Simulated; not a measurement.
# Which axis? Three views of LiCl

LiCl, hexagonal, space group P6₃/mmc (No. 194), with a = 3.540 Å and c = 5.974 Å. This is the relaxed structure, by PBEsol.

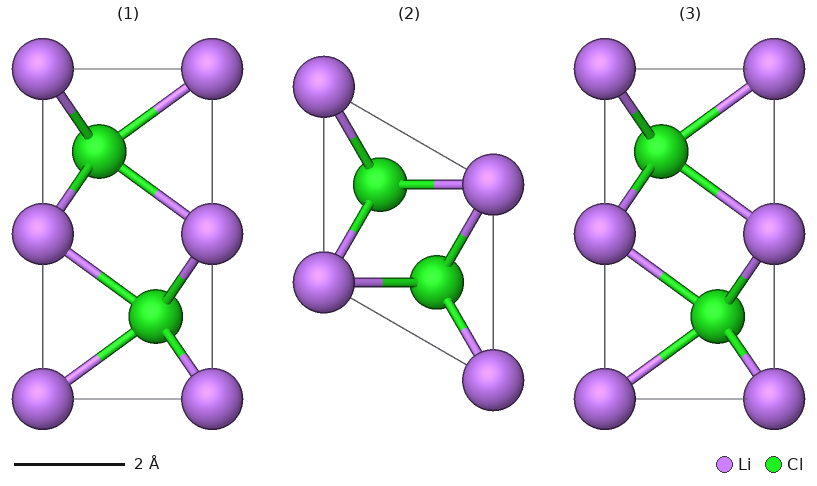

## Exercises

1. Which panel looks down c?

## Answers

1. Panel (2). Down c the outline of a hexagonal cell is a rhombus with angles of 60° and 120°, 3.54 Å on a side. The other two show rectangles of 3.07 by 5.97 Å, since a and b make an angle of 120° and so one of them is seen foreshortened.

Atoms that lie behind one another merge in such a view: the 14 balls drawn show at 8 places down a, 8 places down b and 6 places down c.

The structure was constructed for the calculation and doesn't come from an experiment.

The run (cell relaxation, PBEsol, LiCl, 4 atoms, k-mesh 6×6×4, cutoff 420 eV) took 3.2 s on 4 threads of Intel Xeon Platinum 8488C (Sapphire Rapids), shared host.
